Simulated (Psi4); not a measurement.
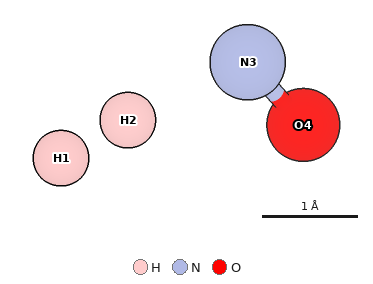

Fig. 1: The input geometry (ball-and-stick view, seen at an oblique angle; atoms are numbered from 1 in the order of the input). Sticks are drawn by distance; a stretched bond gets none, so the picture shows separate pieces. Bond lengths as drawn: N–O 1.09 Å.

NH2O (charge +1): interaction calculation (part 1 of 2)

The run: interaction calculation of NH2O, charge +1. Method and program: B97-D3(BJ)/6-31+G*, RKS (Psi4 1.11).

The geometry comes from this level: GFN2-xTB.

Input file (h2no.in):
```
memory 1600 mb

molecule mol {
  0 1
  H      1.286020     0.909800     0.074670
  H      0.494620     0.515090     0.137220
  --
  1 1
  N     -0.859580    -0.250840     0.179050
  O     -0.921060    -1.174050    -0.390940
  symmetry c1
  no_reorient
  no_com
}

set {
  basis 6-31+G*
}

E, wfn = energy("b97-d3bj", bsse_type=['cp', 'nocp'], return_wfn=True)
print_variables()
```

Machine: 1 thread of AMD EPYC (Zen 3), 24 GiB of memory available, shared host.

Command:
```bash
psi4 h2no.in h2no.out -n 1
```

What the program printed:
```
Psi4 1.11 release

  //>>>>>>>>>>>>>>>>>>>>>>>>>>>>>>>>>>>//
  //   ManyBody Setup: N-Body Levels 2 //
  //<<<<<<<<<<<<<<<<<<<<<<<<<<<<<<<<<<<//

    Model chemistry "(auto)" (§A):          5
        Number of 1-body computations:      4 (nocp: 2, cp: 2, vmfc_compute: 0)
        Number of 2-body computations:      1 (nocp: 1, cp: 1, vmfc_compute: 0)

    -----------------------------------------------------------------------
                               Psi4 1.11 release

    h
    h
    h

    -----------------------------------------------------------------------

    Memory:     1.5 GiB
    Threads:    1
                ecpint, einsums, f̶o̶r̶t̶e̶, gauxc, gcp, g̶d̶m̶a̶, geometric, g̶p̶u̶_̶d̶f̶c̶c̶,
                i̶n̶t̶e̶g̶r̶a̶t̶o̶r̶x̶x̶, i̶p̶i̶, libefp, m̶d̶i̶, m̶p̶2̶d̶, m̶r̶c̶c̶, ooo,
                o̶p̶e̶n̶f̶e̶r̶m̶i̶o̶n̶p̶s̶i̶4̶, pcmsolver, p̶s̶i̶4̶f̶o̶c̶k̶c̶i̶, p̶s̶i̶x̶a̶s̶,
                p̶y̶e̶i̶n̶s̶u̶m̶s̶, r̶e̶s̶p̶, s̶i̶m̶i̶n̶t̶, s̶n̶s̶m̶p̶2̶,
                v̶2̶r̶d̶m̶_̶c̶a̶s̶s̶c̶f̶

   => Loading Basis Set <=

    Name: 6-31+G*
    Role: ORBITAL
    Keyword: BASIS

   => B97-D3BJ: Empirical Dispersion <=

        s6 =       1.000000
        s8 =       2.260900
        a1 =       0.554500
        a2 =       3.229700

         ---------------------------------------------------------
                                   SCF
                              RKS Reference
                        1 Threads,   1525 MiB Core
         ---------------------------------------------------------

  ==> Geometry <==

    Molecular point group: c1
    Full point group: C1

    Geometry (in Bohr), charge = 0, multiplicity = 1:

       Center              X                  Y                   Z               Mass
    ------------   -----------------  -----------------  -----------------  -----------------
         H            2.430225591861     1.719272828942     0.141105849788     1.007825032230
         H            0.934696336174     0.973379029962     0.259308218935     1.007825032230

  Running in c1 symmetry.

  Rotational constants: A =    694.57866  B =      5.59073  C =      5.54608 [cm^-1]
  Rotational constants: A = 20822944.42570  B = 167605.73401  C = 166267.43264 [MHz]
  Nuclear repulsion =    0.596875370548212

  Charge       = 0
  Multiplicity = 1
  Electrons    = 2
  Nalpha       = 1
  Nbeta        = 1

  ==> Algorithm <==

  SCF Algorithm Type is DF.
  DIIS enabled.
  MOM disabled.
  Fractional occupation disabled.
  Guess Type is SAD.
  Energy threshold   = 1.00e-06
  Density threshold  = 1.00e-06
  Integral threshold = 1.00e-12

  ==> Primary Basis <==

  Basis Set: 6-31+G*
    Blend: 6-31+G*
    Number of shells: 4
    Number of basis functions: 4
    Number of Cartesian functions: 4
    Spherical Harmonics?: false
    Max angular momentum: 0

  ==> DFT Potential <==

   => LibXC <=

    Version 7.1.2

   => Composite Functional: B97-D3BJ <=

    B97-D3BJ GGA Exchange-Correlation Functional

    Deriv               =              1
    GGA                 =           TRUE
    Meta                =          FALSE

    Exchange Hybrid     =          FALSE
    MP2 Hybrid          =          FALSE

   => Exchange-Correlation Functionals <=

    1.0000       Becke 97-D

   => LibXC Density Thresholds  <==

    XC_GGA_XC_B97_D:  1.00E-14

   => Molecular Quadrature <=

    Radial Scheme          =       TREUTLER
    Pruning Scheme         =           NONE
    Nuclear Scheme         =       TREUTLER

    Blocking Scheme        =         OCTREE
    BS radius alpha        =              1
    Pruning alpha          =              1
    Radial Points          =             75
    Spherical Points       =            302
    Total Points           =          44646
    Total Blocks           =            392
    Max Points             =            243
    Max Functions          =              4
    Weights Tolerance      =       1.00E-15

   => Loading Basis Set <=

    Name: (6-31+G* AUX)
    Role: JKFIT
    Keyword: DF_BASIS_SCF

  ==> Integral Setup <==

  DFHelper Memory: AOs need 0.000 GiB; user supplied 1.112 GiB.
  SCF_SUBTYPE=INCORE selected. In-core MEM_DF algorithm will be used.
  Using in-core AOs.

  ==> MemDFJK: Density-Fitted J/K Matrices <==

    J tasked:                   Yes
    K tasked:                    No
    wK tasked:                   No
    Memory [MiB]:              1138
    Algorithm:                 Core
    Schwarz Cutoff:           1E-12
    Mask sparsity (%):       0.0000
    Fitting Condition:        1E-10

   => Auxiliary Basis Set <=

  Basis Set: (6-31+G* AUX)
    Blend: HEAVY-AUG-CC-PVDZ-JKFIT
    Number of shells: 18
    Number of basis functions: 50
    Number of Cartesian functions: 50
    Spherical Harmonics?: false
    Max angular momentum: 2

  Cached 100.0% of DFT collocation blocks in 0.005 [GiB].

  Minimum eigenvalue in the overlap matrix is 1.2625301509E-01.
  Reciprocal condition number of the overlap matrix is 4.6713515234E-02.
    Using symmetric orthogonalization.

  ==> Pre-Iterations <==

  SCF Guess: Superposition of Atomic Densities via on-the-fly atomic UHF (no occupation information).

   -------------------------
    Irrep   Nso     Nmo
   -------------------------
     A          4       4
   -------------------------
    Total       4       4
   -------------------------

  ==> Iterations <==

                           Total Energy        Delta E     RMS |[F,P]|

   @DF-RKS iter SAD:    -0.98559541832809   -9.85595e-01   0.00000e+00
   @DF-RKS iter   1:    -1.16733397473727   -1.81739e-01   1.39950e-02 ADIIS/DIIS
   @DF-RKS iter   2:    -1.16997864663455   -2.64467e-03   2.54273e-03 ADIIS/DIIS
   @DF-RKS iter   3:    -1.17006837943520   -8.97328e-05   2.63891e-05 DIIS
   @DF-RKS iter   4:    -1.17006838910698   -9.67179e-09   6.48869e-09 DIIS
  Energy and wave function converged.

  ==> Post-Iterations <==

   Electrons on quadrature grid:
      Ntotal   =    1.9999999941 ; deviation = -5.853e-09

    Orbital Energies [Eh]
    ---------------------

    Doubly Occupied:

       1A     -0.361881

    Virtual:

       2A      0.034520     3A      0.613949     4A      0.918195

    Final Occupation by Irrep:
              A
    DOCC [     1 ]
    NA   [     1 ]
    NB   [     1 ]

  @DF-RKS Final Energy:    -1.17006838910698

   => Energetics <=

    Nuclear Repulsion Energy =              0.5968753705482120
    One-Electron Energy =                  -2.3213971176343264
    Two-Electron Energy =                   1.2233228631268487
    DFT Exchange-Correlation Energy =      -0.6682378520113540
    Empirical Dispersion Energy =          -0.0006316531363637
    VV10 Nonlocal Energy =                  0.0000000000000000
    Total Energy =                         -1.1700683891069834

Computation Completed

Properties will be evaluated at   0.000000,   0.000000,   0.000000 [a0]

Properties computed using the SCF density matrix

 Multipole Moments:

 ------------------------------------------------------------------------------------
     Multipole            Electronic (a.u.)      Nuclear  (a.u.)        Total (a.u.)
 ------------------------------------------------------------------------------------

 L = 1.  Multiply by 2.5417464519 to convert [e a0] to [Debye]
 Dipole X            :         -3.3649219            3.3649219           -0.0000000
 Dipole Y            :         -2.6926519            2.6926519           -0.0000000
 Dipole Z            :         -0.4004141            0.4004141            0.0000000
 Magnitude           :                                                    0.0000000

 ------------------------------------------------------------------------------------

	total time  =          1 seconds =       0.02 minutes

    Psi4 run time: 0:00:00.87

    -----------------------------------------------------------------------
                               Psi4 1.11 release

    h
    h
    h

    -----------------------------------------------------------------------

    Memory:     1.5 GiB
    Threads:    1
                ecpint, einsums, f̶o̶r̶t̶e̶, gauxc, gcp, g̶d̶m̶a̶, geometric, g̶p̶u̶_̶d̶f̶c̶c̶,
                i̶n̶t̶e̶g̶r̶a̶t̶o̶r̶x̶x̶, i̶p̶i̶, libefp, m̶d̶i̶, m̶p̶2̶d̶, m̶r̶c̶c̶, ooo,
                o̶p̶e̶n̶f̶e̶r̶m̶i̶o̶n̶p̶s̶i̶4̶, pcmsolver, p̶s̶i̶4̶f̶o̶c̶k̶c̶i̶, p̶s̶i̶x̶a̶s̶,
                p̶y̶e̶i̶n̶s̶u̶m̶s̶, r̶e̶s̶p̶, s̶i̶m̶i̶n̶t̶, s̶n̶s̶m̶p̶2̶,
                v̶2̶r̶d̶m̶_̶c̶a̶s̶s̶c̶f̶

  ==> Geometry <==

    Molecular point group: c1
    Full point group: C1

    Geometry (in Bohr), charge = 1, multiplicity = 1:

       Center              X                  Y                   Z               Mass
    ------------   -----------------  -----------------  -----------------  -----------------
         N           -1.624370782921    -0.474018901310     0.338355462763    14.003074004430
         O           -1.740551145114    -2.218632957594    -0.738769531487    15.994914619570

  Running in c1 symmetry.

  Rotational constants: A =      3.55965  B =      0.37460  C =      0.33893 [cm^-1]
  Rotational constants: A = 106715.57911  B =  11230.15222  C =  10160.87810 [MHz]
  Nuclear repulsion =   27.268858076381626

  Charge       = 1
  Multiplicity = 1
  Electrons    = 14
  Nalpha       = 7
  Nbeta        = 7

  ==> Primary Basis <==

  Basis Set: 6-31+G*
    Blend: 6-31+G*
    Number of shells: 16
    Number of basis functions: 38
    Number of Cartesian functions: 38
    Spherical Harmonics?: false
    Max angular momentum: 2

   => Molecular Quadrature <=

    Radial Scheme          =       TREUTLER
    Pruning Scheme         =           NONE
    Nuclear Scheme         =       TREUTLER

    Blocking Scheme        =         OCTREE
    BS radius alpha        =              1
    Pruning alpha          =              1
    Radial Points          =             75
    Spherical Points       =            302
    Total Points           =          44474
    Total Blocks           =            402
    Max Points             =            256
    Max Functions          =             38
    Weights Tolerance      =       1.00E-15

  ==> Integral Setup <==

  DFHelper Memory: AOs need 0.003 GiB; user supplied 1.071 GiB.
  SCF_SUBTYPE=INCORE selected. In-core MEM_DF algorithm will be used.
  Using in-core AOs.

  ==> MemDFJK: Density-Fitted J/K Matrices <==

    J tasked:                   Yes
    K tasked:                    No
    wK tasked:                   No
    Memory [MiB]:              1096
    Algorithm:                 Core
    Schwarz Cutoff:           1E-12
    Mask sparsity (%):       0.0000
    Fitting Condition:        1E-10

   => Auxiliary Basis Set <=

  Basis Set: (6-31+G* AUX)
    Blend: HEAVY-AUG-CC-PVDZ-JKFIT
    Number of shells: 56
    Number of basis functions: 202
    Number of Cartesian functions: 202
    Spherical Harmonics?: false
    Max angular momentum: 3

  Cached 100.0% of DFT collocation blocks in 0.047 [GiB].

  Minimum eigenvalue in the overlap matrix is 1.8637754828E-03.
  Reciprocal condition number of the overlap matrix is 2.9236342815E-04.
    Using symmetric orthogonalization.

  ==> Pre-Iterations <==

  SCF Guess: Superposition of Atomic Densities via on-the-fly atomic UHF (no occupation information).

   -------------------------
    Irrep   Nso     Nmo
   -------------------------
     A         38      38
   -------------------------
    Total      38      38
   -------------------------

  ==> Iterations <==

                           Total Energy        Delta E     RMS |[F,P]|

   @DF-RKS iter SAD:  -129.62461787044484   -1.29625e+02   0.00000e+00
   @DF-RKS iter   1:  -129.46347089145667    1.61147e-01   2.74655e-03 ADIIS/DIIS
   @DF-RKS iter   2:  -129.45326078619925    1.02101e-02   5.41478e-03 ADIIS/DIIS
   @DF-RKS iter   3:  -129.46458391939427   -1.13231e-02   2.42723e-03 ADIIS/DIIS
   @DF-RKS iter   4:  -129.46763861820861   -3.05470e-03   1.44856e-04 ADIIS/DIIS
   @DF-RKS iter   5:  -129.46764914287627   -1.05247e-05   2.75696e-05 DIIS
   @DF-RKS iter   6:  -129.46764956309147   -4.20215e-07   2.53116e-06 DIIS
   @DF-RKS iter   7:  -129.46764956640882   -3.31735e-09   1.31479e-07 DIIS
  Energy and wave function converged.

  ==> Post-Iterations <==

   Electrons on quadrature grid:
      Ntotal   =   14.0000002994 ; deviation = 2.994e-07

    Final Occupation by Irrep:
              A
    DOCC [     7 ]
    NA   [     7 ]
    NB   [     7 ]

  @DF-RKS Final Energy:  -129.46764956640882

   => Energetics <=

    Nuclear Repulsion Energy =             27.2688580763816262
    One-Electron Energy =                -223.9607386847048929
    Two-Electron Energy =                  82.1063269495406871
    DFT Exchange-Correlation Energy =     -14.8810066522318447
    Empirical Dispersion Energy =          -0.0010892553944303
    VV10 Nonlocal Energy =                  0.0000000000000000
    Total Energy =                       -129.4676495664088236

Computation Completed

Properties will be evaluated at   0.000000,   0.000000,   0.000000 [a0]

Properties computed using the SCF density matrix

 Multipole Moments:

 ------------------------------------------------------------------------------------
     Multipole            Electronic (a.u.)      Nuclear  (a.u.)        Total (a.u.)
 ------------------------------------------------------------------------------------

 L = 1.  Multiply by 2.5417464519 to convert [e a0] to [Debye]
 Dipole X            :         23.6178754          -25.2950046           -1.6771292
 Dipole Y            :         19.8009336          -21.0671960           -1.2662624
 Dipole Z            :          3.3908922           -3.5416680           -0.1507758
 Magnitude           :                                                    2.1068736

 ------------------------------------------------------------------------------------

	total time  =          1 seconds =       0.02 minutes

    Psi4 run time: 0:00:00.99

    -----------------------------------------------------------------------
                               Psi4 1.11 release

    h
    h
    h

    -----------------------------------------------------------------------
```

The Psi4 run behind this (4 atoms in its input) took 11 s of wall time on one thread of AMD EPYC 7B13 (Zen 3). The machine was shared, so the time is rough.
